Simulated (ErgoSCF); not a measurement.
# USlater/3-21G run of SbH3O (SMILES [OH][SbH2])

What is the vertical ionisation energy of SbH3O at USlater/3-21G? 

The calculation is run with ErgoSCF 3.8.

3 further runs of the same task are left out: 3 set aside as unsound or not needed.

## 1. The molecule

SbH3O: 5 atoms, total charge 0, spin state singlet. As SMILES, `[OH][SbH2]`. The shape comes from GFN2-xTB, which is rough for such elements, and wasn't checked as a minimum. This is one conformer, not always the lowest.

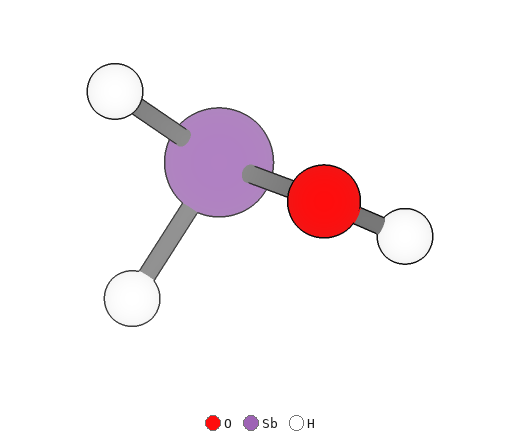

The structure, seen from a chosen angle (oxygen red, antimony purple, hydrogen white).

## 2. A single-point energy at USlater/3-21G

The input, input.xyz:

```xyz
5

O      0.585510    -0.650920     0.777320
Sb     0.036590     0.220350    -0.897570
H      0.673620    -1.598390     0.694610
H     -1.599340     0.327130    -0.426710
H      0.303630     1.701830    -0.147650
```

The basis set 3-21G is read from a file made from the Basis Set Exchange's data (not shown).

Started as:

```sh
$ ergo -m input.xyz -e 'set_nthreads(1)' -e 'tmpdir = "."' -e 'scf.force_unrestricted = 1' -e 'scf.convergence_threshold = 1e-06' -e 'scf.starting_guess_disturbance = 0.02' -e 'scf.output_mulliken_pop = 1' -e 'basis = "3-21G"' -e 'scf.max_number_of_iterations = 150' -e 'run "Slater"'
```

Log:

```text
[...]
INSC SCF_general constructor, number of basis functions: 46
[...]
INSC Energy   1 =      -5239.10217828952
[...]
INDE PURIFICATION CONVERGED after 40 iterations
[...]
INDE PURIFICATION CONVERGED after 40 iterations
[...]
INDE PURIFICATION CONVERGED after 38 iterations
[...]
INDE E(LUMO) - E(HOMO) <=          0.16322365396 =          4.44154191357 eV
[...]
INSC Energy  22 =      -6353.07151858153  ( diff     -0.000000000025466 )
[...]
RESC CONVERGED after  22 iterations.
RESC FINAL ENERGY:      -6353.07151858153
RESC FINAL <S2> =          0.00000000002
[...]
INSC SCF: dipole_moment_x [atomic units] =      -0.06438283
INSC SCF: dipole_moment_y [atomic units] =      -0.41919349
INSC SCF: dipole_moment_z [atomic units] =      -0.29231250
[...]
```

Run time: 8.1 s. Hardware: 1 thread of Arm Neoverse V1, shared host; peak memory 0.3 GiB.

## 3. The doublet cation

The input, mol.xyz:

```xyz
5
H3OSb
O      0.585510    -0.650920     0.777320
Sb     0.036590     0.220350    -0.897570
H      0.673620    -1.598390     0.694610
H     -1.599340     0.327130    -0.426710
H      0.303630     1.701830    -0.147650
```

The basis set 3-21G is read from a file made from the Basis Set Exchange's data (not shown).

Started as:

```sh
$ ergo -m mol.xyz -e 'set_nthreads(1)' -e 'scf.convergence_threshold = 1e-06' -e 'charge = 1' -e 'basis = "3-21G"' -e 'tmpdir = "."' -e 'scf.starting_guess_disturbance = 0.02' -e 'scf.output_mulliken_pop = 1' -e 'spin_polarization = 1' -e 'scf.max_number_of_iterations = 150' -e 'run "Slater"'
```

Log:

```text
[...]
INSC SCF_general constructor, number of basis functions: 46
[...]
INSC Energy   1 =      -5177.64742873485
[...]
INDE PURIFICATION CONVERGED after 42 iterations
[...]
INDE PURIFICATION CONVERGED after 47 iterations
[...]
INDE PURIFICATION CONVERGED after 44 iterations
[...]
INDE E(LUMO) - E(HOMO) <=          0.03210093187 =          0.87351086024 eV
[...]
INSC Energy  48 =      -6352.79177969237  ( diff     -0.000000000000909 )
[...]
RESC CONVERGED after  48 iterations.
RESC FINAL ENERGY:      -6352.79177969237
RESC FINAL <S2> =          0.75245286546
[...]
INSC SCF: dipole_moment_x [atomic units] =      -0.03091267
INSC SCF: dipole_moment_y [atomic units] =      -0.36625463
INSC SCF: dipole_moment_z [atomic units] =      -1.40685255
[...]
```

It took 17 s on 1 thread of Arm Neoverse V1, shared host; peak memory 0.3 GiB.

## 4. Results

At USlater/3-21G:

| quantity | value |
| --- | --- |
| singlet SbH3O: total energy | -6353.07152 Eh |
| singlet SbH3O: dipole moment | 1.31 D |
| doublet cation: total energy | -6352.79178 Eh |
| doublet cation: ⟨S²⟩ | 0.752 |
| vertical ionisation energy (to the doublet cation) | 7.612 eV |

What this shows: The vertical ionisation energy comes to 7.61 eV (734 kJ/mol). Mulliken charges (singlet SbH3O) run from -0.62 on O1 to +0.48 on Sb2; they depend strongly on the basis. Relativity is left out (singlet SbH3O) although the molecule holds a heavy atom. Relativity is left out (doublet cation) although the molecule holds a heavy atom.
